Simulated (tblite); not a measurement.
```xyz
16
charge 0, multiplicity 1
N     2.7067   -0.4592   -2.0874
C     1.9078   -0.4721   -1.2710
C     0.8905   -0.5082   -0.2510
C    -0.5191   -0.7632   -0.8036
C    -1.4074   -0.3780    0.3770
C    -0.7236    0.8537    0.9887
C     0.7352    0.8259    0.5073
F     0.9561    1.8851   -0.3475
H     1.1552   -1.2888    0.4718
H    -0.6589   -1.7935   -1.1260
H    -0.6995   -0.1008   -1.6517
H    -1.4303   -1.1937    1.1017
H    -2.4297   -0.1672    0.0701
H    -0.7818    0.8534    2.0755
H    -1.1793    1.7741    0.6240
H     1.4704    0.9415    1.3108
```

Work out the structure from the coordinates.

Formula C6H8FN. As SMILES it reads `N#C[C@@H]1CCC[C@@H]1F`. Independent rings (smallest set): 1 of 5 members. Among its groups: nitrile, C–F bond. This geometry has C1 symmetry. Coordination: 1 C linear; 5 C tetrahedral.

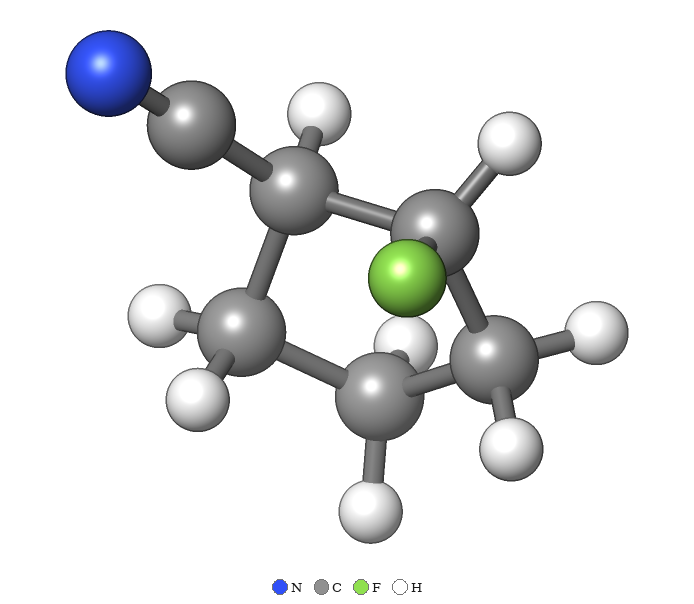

(Drawn from a calculation with tblite.)
